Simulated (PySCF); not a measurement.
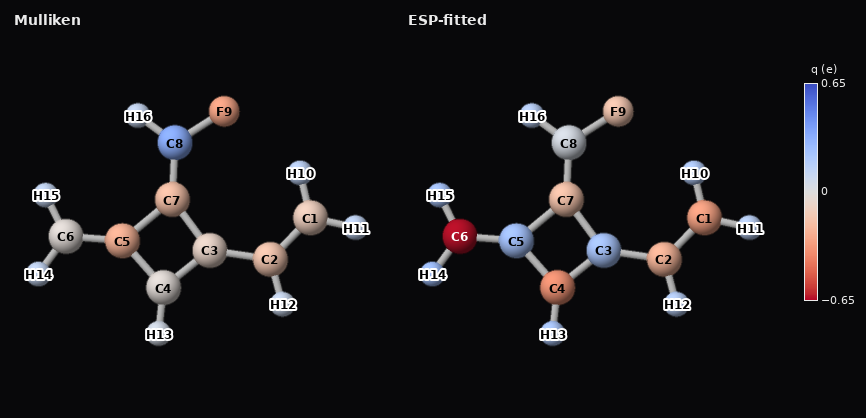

Atomic charges of one calculation by 2 schemes, on one colour scale. The computed structure is the end point of a GFN2-xTB optimisation. No frequency run is at hand to confirm it as a minimum. Computed with PBE0/pcSseg-1 (PySCF 2.14.0).

> Which scheme gives the most polar picture (largest mean size of the charges)?

The ESP-fitted charges are the largest in size here.

> On which atom do the schemes disagree most?

On C6 (from −0.63 to −0.02 e).

List the charges (e), one line for each set of equivalent atoms.

```json
{"atom": "C1", "Mulliken": "−0.10", "ESP-fitted": "−0.29"}
{"atom": "C2", "Mulliken": "−0.15", "ESP-fitted": "−0.22"}
{"atom": "C3", "Mulliken": "−0.07", "ESP-fitted": "0.22"}
{"atom": "C4", "Mulliken": "−0.02", "ESP-fitted": "−0.34"}
{"atom": "C5", "Mulliken": "−0.23", "ESP-fitted": "0.23"}
{"atom": "C6", "Mulliken": "−0.02", "ESP-fitted": "−0.63"}
{"atom": "C7", "Mulliken": "−0.17", "ESP-fitted": "−0.17"}
{"atom": "C8", "Mulliken": "0.32", "ESP-fitted": "0.03"}
{"atom": "F9", "Mulliken": "−0.28", "ESP-fitted": "−0.15"}
{"atom": "H10", "Mulliken": "0.14", "ESP-fitted": "0.18"}
{"atom": "H11", "Mulliken": "0.12", "ESP-fitted": "0.15"}
{"atom": "H12", "Mulliken": "0.09", "ESP-fitted": "0.16"}
{"atom": "H13", "Mulliken": "0.05", "ESP-fitted": "0.21"}
{"atom": "H14", "Mulliken": "0.12", "ESP-fitted": "0.25"}
{"atom": "H15", "Mulliken": "0.11", "ESP-fitted": "0.22"}
{"atom": "H16", "Mulliken": "0.10", "ESP-fitted": "0.15"}
```

Run time: the PBE0/pcSseg-1 NMR shielding run behind this (16 atoms in its input) took 36 s on one thread of Arm Neoverse V1, with a peak memory of 0.83 GiB. The host was shared, so the time is rough.
